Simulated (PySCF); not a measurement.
# C₂H₁₀OSi₂: geometry relaxation

System: C₂H₁₀OSi₂.
Method: PBE0-D3(BJ)/def2-SVP geometry optimisation, gas phase (PySCF 2.14.0).

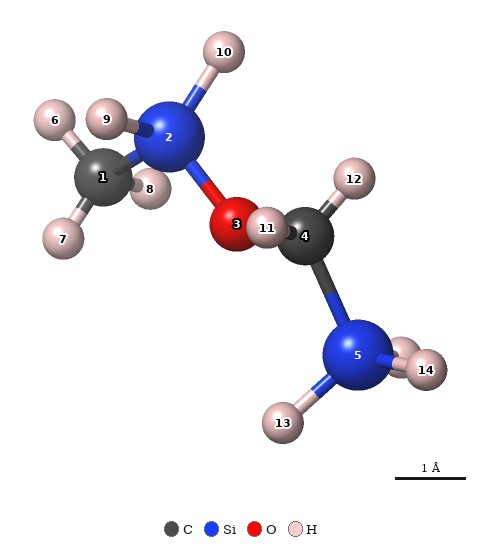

**Figure 1.** The starting structure (ball-and-stick view, seen at a tilt; atoms are numbered from 1 in the order of the input). Bond lengths as drawn: C–H 1.06 to 1.11 Å, C–O 1.46 Å, C–Si 1.88 to 1.89 Å, H–Si 1.45 to 1.49 Å and O–Si 1.61 Å.

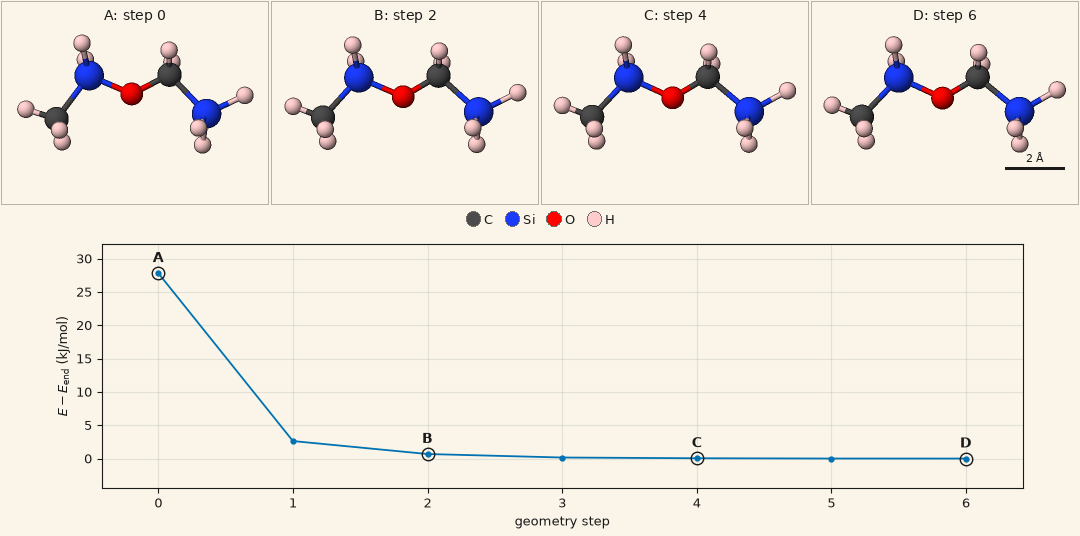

**Figure 2.** Frames of the relaxation (ball-and-stick view, seen at a tilt) above the curves, on which the letters mark them (steps are counted from 0).

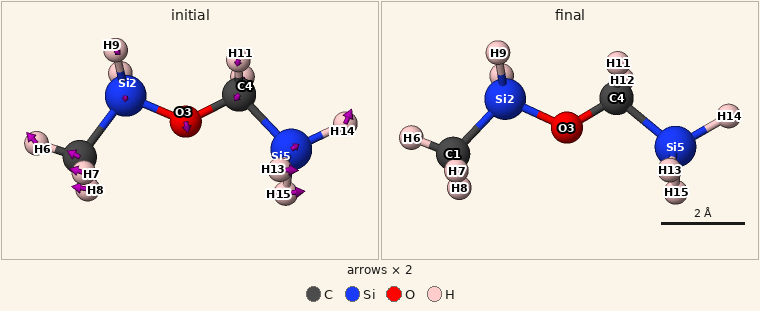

**Figure 3.** Before (left) and after (right) the relaxation, at one scale (ball-and-stick view, seen at a tilt). The pink arrows give the displacements, magnified 2 times. H15 moves most after the best rigid fit: 0.25 Å. By element the largest moves are H 0.25 Å, C 0.18 Å, O 0.15 Å, Si 0.12 Å. Among the contacts that change: Si2–O3 1.607 → 1.673 Å, O3–C4 1.460 → 1.409 Å, Si5–H13 1.453 → 1.493 Å, Si2–H10 1.462 → 1.499 Å. Among the angles that change: Si5–C4–H11 115.0° → 109.4°, Si2–O3–C4 128.6° → 123.3°, C1–Si2–O3 102.0° → 107.1°. The energy falls by 27.8 kJ/mol in 6 geometry steps. Largest force component: 3.1 eV/Å at the start, 0.0065 eV/Å at the end. (Atoms are counted from 1 in the order of the input.)

The input and output of the run follow.

### Input file
```
{"job": {"xc": "PBE0", "basis": "def2-SVP", "d3": "d3bj", "grid": 1, "shake": 0.01, "kind": "geom"}, "charge": 0, "multiplicity": 1}
C     -2.460790    -0.998650    -0.061390
Si    -1.475910     0.603620     0.126990
O      0.038720     0.081170     0.000930
C      1.277030     0.850180     0.076840
Si     2.663510    -0.406010    -0.147480
H     -3.542500    -0.736020    -0.003570
H     -2.242360    -1.697490     0.711650
H     -2.288110    -1.443770    -1.029750
H     -1.700600     1.263360     1.447180
H     -1.770510     1.587680    -0.913410
H      1.273360     1.371830     1.047800
H      1.235770     1.617080    -0.692310
H      2.549690    -1.373790     0.930080
H      3.923590     0.325160    -0.065180
H      2.503770    -1.061760    -1.435620
```

The first line tells a small driver script what to run in PySCF; the rest is the geometry in Å.

Launch command:
```bash
OMP_NUM_THREADS=1 python <driver script> task.json out
```

### The program's output
```
step   0  E = -735.72971104  max force = 0.059932
step   1  E = -735.73930384  max force = 0.015439
step   2  E = -735.74004474  max force = 0.006148
step   3  E = -735.74024419  max force = 0.001021
step   4  E = -735.74028607  max force = 0.001237
step   5  E = -735.74030207  max force = 0.000488
step   6  E = -735.74030375  max force = 0.000126
optimisation converged
```

### Trajectory as extended XYZ (Å, eV, eV/Å), 7 frames, from step=0 to step=6
```
15
Properties=species:S:1:pos:R:3:forces:R:3 step=0 energy=-20020.22517
C    -2.4608   -0.9987   -0.0614   -1.1156   2.0031  -0.2540
Si   -1.4759    0.6036    0.1270   -1.5422  -0.6767   0.4638
O     0.0387    0.0812    0.0009    3.0818  -0.1727  -0.1464
C     1.2770    0.8502    0.0768   -1.8895  -0.8043   0.3115
Si    2.6635   -0.4060   -0.1475   -0.4993   0.6774   0.1986
H    -3.5425   -0.7360   -0.0036    0.2943  -0.2578  -0.0054
H    -2.2424   -1.6975    0.7117    0.3564  -0.8126   0.9265
H    -2.2881   -1.4438   -1.0297    0.2191  -0.3062  -0.6162
H    -1.7006    1.2634    1.4472   -0.1036   0.0624   0.1384
H    -1.7705    1.5877   -0.9134   -0.2627   0.4672  -0.5243
H     1.2734    1.3718    1.0478    0.4029   0.0411   0.1025
H     1.2358    1.6171   -0.6923    0.2889   0.4525  -0.4734
H     2.5497   -1.3738    0.9301    0.0466  -0.5572   0.5462
H     3.9236    0.3252   -0.0652    0.7289   0.2045  -0.0102
H     2.5038   -1.0618   -1.4356   -0.0060  -0.3207  -0.6577
15
Properties=species:S:1:pos:R:3:forces:R:3 step=1 energy=-20020.48621
C    -2.5801   -0.9617   -0.0583   -0.0578   0.3232   0.0353
Si   -1.4691    0.5330    0.1194   -0.0538  -0.1815   0.0850
O     0.1071    0.0045   -0.0136    0.2531  -0.0223  -0.0384
C     1.2669    0.8292    0.0736   -0.7939  -0.2101  -0.0068
Si    2.7294   -0.3528   -0.1347   -0.1067   0.2153   0.0738
H    -3.6367   -0.6510    0.0143    0.0618  -0.0171   0.0241
H    -2.3823   -1.6955    0.7356    0.0341  -0.0631  -0.0344
H    -2.4384   -1.4284   -1.0420    0.0591  -0.1102  -0.0210
H    -1.6611    1.1938    1.4507   -0.0174   0.0290   0.0091
H    -1.7525    1.5398   -0.9452   -0.0339   0.0961  -0.0785
H     1.2771    1.3492    1.0500    0.2176   0.0599  -0.0029
H     1.2299    1.6079   -0.7110    0.1974   0.0578   0.0000
H     2.6684   -1.3557    0.9555    0.0404  -0.1437   0.1143
H     4.0103    0.3999   -0.0522    0.1694   0.0408  -0.0149
H     2.6151   -1.0296   -1.4497    0.0305  -0.0741  -0.1447
15
Properties=species:S:1:pos:R:3:forces:R:3 step=2 energy=-20020.50637
C    -2.5905   -0.9524   -0.0572   -0.0353   0.0909  -0.0169
Si   -1.4765    0.5299    0.1176   -0.0686   0.0230   0.0252
O     0.0959   -0.0117   -0.0171    0.2179   0.0804  -0.0049
C     1.2466    0.8141    0.0742   -0.3161  -0.1859  -0.0151
Si    2.7325   -0.3453   -0.1307    0.0037   0.0533   0.0270
H    -3.6445   -0.6409    0.0181    0.0035  -0.0149   0.0096
H    -2.3902   -1.6896    0.7338    0.0153  -0.0287  -0.0116
H    -2.4458   -1.4306   -1.0374    0.0194  -0.0373   0.0139
H    -1.6668    1.1969    1.4476    0.0052   0.0100  -0.0117
H    -1.7576    1.5434   -0.9512    0.0076   0.0090   0.0061
H     1.2865    1.3381    1.0487    0.0458   0.0130   0.0104
H     1.2390    1.5979   -0.7076    0.0527   0.0119  -0.0112
H     2.6992   -1.3658    0.9577    0.0216  -0.0141  -0.0053
H     4.0146    0.4230   -0.0481    0.0027  -0.0021  -0.0073
H     2.6415   -1.0245   -1.4559    0.0246  -0.0083  -0.0080
15
Properties=species:S:1:pos:R:3:forces:R:3 step=3 energy=-20020.51179
C    -2.6087   -0.9415   -0.0558   -0.0115  -0.0150  -0.0141
Si   -1.4802    0.5276    0.1147   -0.0441   0.0525  -0.0048
O     0.0873   -0.0336   -0.0228    0.0136   0.0021  -0.0059
C     1.2290    0.7880    0.0727    0.0342  -0.0512   0.0042
Si    2.7445   -0.3372   -0.1275    0.0254  -0.0092  -0.0028
H    -3.6607   -0.6263    0.0227   -0.0084  -0.0095  -0.0002
H    -2.4089   -1.6818    0.7333    0.0038   0.0023   0.0048
H    -2.4658   -1.4301   -1.0317   -0.0001   0.0067   0.0071
H    -1.6581    1.2025    1.4421    0.0089  -0.0018  -0.0032
H    -1.7482    1.5465   -0.9540    0.0129  -0.0145   0.0151
H     1.2773    1.3133    1.0471   -0.0071   0.0063   0.0114
H     1.2350    1.5757   -0.7064   -0.0012   0.0058  -0.0129
H     2.7440   -1.3688    0.9537    0.0017   0.0145  -0.0212
H     4.0082    0.4632   -0.0376   -0.0348   0.0046   0.0020
H     2.6892   -1.0149   -1.4579    0.0068   0.0066   0.0204
15
Properties=species:S:1:pos:R:3:forces:R:3 step=4 energy=-20020.51293
C    -2.6208   -0.9365   -0.0551   -0.0011  -0.0220  -0.0030
Si   -1.4823    0.5259    0.1118   -0.0087   0.0289  -0.0031
O     0.0824   -0.0469   -0.0273   -0.0189  -0.0107  -0.0059
C     1.2239    0.7723    0.0717    0.0636  -0.0005   0.0092
Si    2.7538   -0.3335   -0.1260    0.0049  -0.0154  -0.0067
H    -3.6719   -0.6188    0.0253   -0.0037  -0.0038  -0.0020
H    -2.4213   -1.6766    0.7345    0.0009   0.0079   0.0048
H    -2.4807   -1.4284   -1.0296   -0.0026   0.0103  -0.0006
H    -1.6502    1.2042    1.4385    0.0028  -0.0035   0.0015
H    -1.7409    1.5465   -0.9564    0.0037  -0.0084   0.0037
H     1.2708    1.2976    1.0469   -0.0116  -0.0006   0.0014
H     1.2328    1.5626   -0.7057   -0.0100  -0.0019  -0.0048
H     2.7688   -1.3691    0.9502   -0.0009   0.0065  -0.0092
H     4.0002    0.4910   -0.0280   -0.0200   0.0099   0.0044
H     2.7194   -1.0078   -1.4584    0.0017   0.0032   0.0104
15
Properties=species:S:1:pos:R:3:forces:R:3 step=5 energy=-20020.51337
C    -2.6280   -0.9332   -0.0547    0.0014  -0.0105   0.0022
Si   -1.4829    0.5249    0.1086    0.0088   0.0031   0.0017
O     0.0792   -0.0565   -0.0320   -0.0221  -0.0116  -0.0054
C     1.2216    0.7612    0.0711    0.0251   0.0171   0.0069
Si    2.7600   -0.3316   -0.1246   -0.0043  -0.0054  -0.0031
H    -3.6786   -0.6139    0.0273   -0.0002   0.0002  -0.0015
H    -2.4282   -1.6722    0.7359   -0.0002   0.0040   0.0008
H    -2.4907   -1.4263   -1.0289   -0.0017   0.0042  -0.0026
H    -1.6439    1.2044    1.4354   -0.0001  -0.0012   0.0011
H    -1.7363    1.5455   -0.9600   -0.0011  -0.0010  -0.0024
H     1.2641    1.2853    1.0474   -0.0014  -0.0008  -0.0020
H     1.2305    1.5536   -0.7045   -0.0025  -0.0030   0.0005
H     2.7843   -1.3706    0.9473   -0.0007  -0.0006   0.0001
H     3.9909    0.5134   -0.0169   -0.0009   0.0053   0.0032
H     2.7420   -1.0015   -1.4589    0.0000   0.0004   0.0005
15
Properties=species:S:1:pos:R:3:forces:R:3 step=6 energy=-20020.51342
C    -2.6286   -0.9335   -0.0551    0.0009  -0.0022   0.0012
Si   -1.4829    0.5246    0.1071    0.0054  -0.0016   0.0021
O     0.0788   -0.0577   -0.0340   -0.0049  -0.0021  -0.0039
C     1.2215    0.7602    0.0713    0.0019   0.0065   0.0042
Si    2.7608   -0.3311   -0.1237   -0.0023  -0.0007  -0.0005
H    -3.6791   -0.6139    0.0275    0.0003   0.0006  -0.0007
H    -2.4282   -1.6718    0.7359    0.0000   0.0006  -0.0005
H    -2.4922   -1.4263   -1.0295   -0.0005   0.0008  -0.0014
H    -1.6428    1.2040    1.4342   -0.0004   0.0001   0.0002
H    -1.7366    1.5448   -0.9617   -0.0013   0.0000  -0.0015
H     1.2624    1.2832    1.0482    0.0001  -0.0002  -0.0009
H     1.2307    1.5534   -0.7036   -0.0008  -0.0020   0.0001
H     2.7847   -1.3716    0.9467   -0.0002  -0.0011   0.0008
H     3.9890    0.5173   -0.0118    0.0014   0.0010   0.0017
H     2.7465   -0.9989   -1.4589    0.0004   0.0003  -0.0009
```

### Summary

```json
{"quantity": "outcome", "value": "converged"}
{"quantity": "total energy", "value": "−735.740304 hartree"}
{"quantity": "dipole moment", "value": "0.88 D"}
{"quantity": "point group", "value": "Cs"}
{"quantity": "hardware", "value": "1 CPU thread, shared host"}
{"quantity": "wall time", "value": "47 s"}
{"quantity": "peak memory", "value": "0.53 GiB"}
```

Hardware used: one thread of Arm Neoverse V1. The machine was shared with other jobs.
